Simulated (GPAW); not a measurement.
# Where the electrons go in HfOs

HfOs, cubic, space group Pm3̄m (No. 221); a = 3.262 Å. Plotted is the density by PBE in GPAW (a 450 eV cutoff and 7 × 7 × 7 k-points) minus the superposed densities of free spherical atoms, in a plane that holds the shortest Os–Hf distance. The cell and the atoms were relaxed with PBE first. Red marks more electrons than in the free atoms, blue fewer; grey discs hide the 0.65 Å about each nucleus in or near the plane.

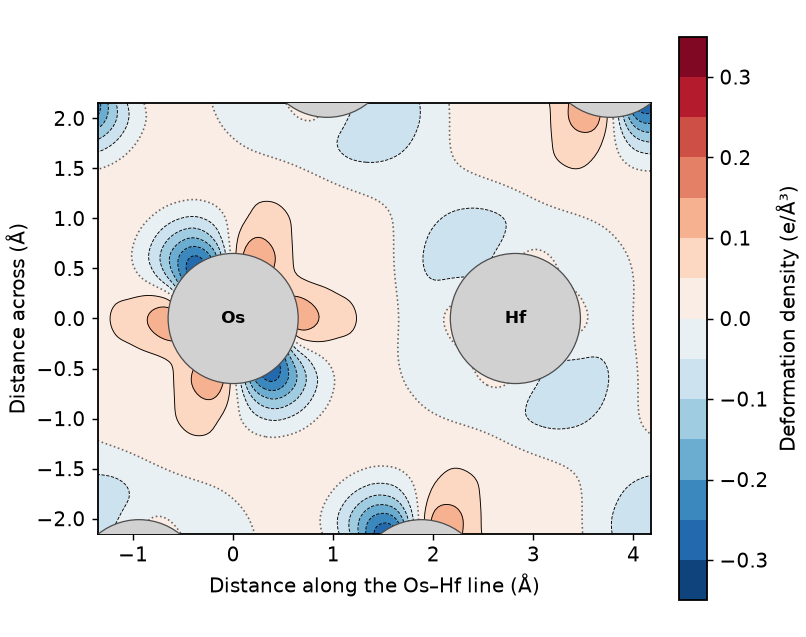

Os and Hf are 2.83 Å apart. Halfway between them the deformation density is 0.036 e/Å³. Counted over the region closer to an atom than to any other, the charges are Os −0.22 e and Hf +0.22 e (positive where electrons were lost). In the whole cell, more than half an ångström from the nuclei, the deformation density runs from −0.392 to 0.198 e/Å³. The structure is taken as given: this run doesn't tell whether it is the form that the compound takes at room conditions.

Values given without a source come from calculations.

Cost of the run (GPAW, SCF and density, PBE, HfOs, 2 atoms, k-mesh 7×7×7, cutoff 450 eV): 5.8 s of wall time on 4 MPI ranks of Arm Neoverse V1, shared host.
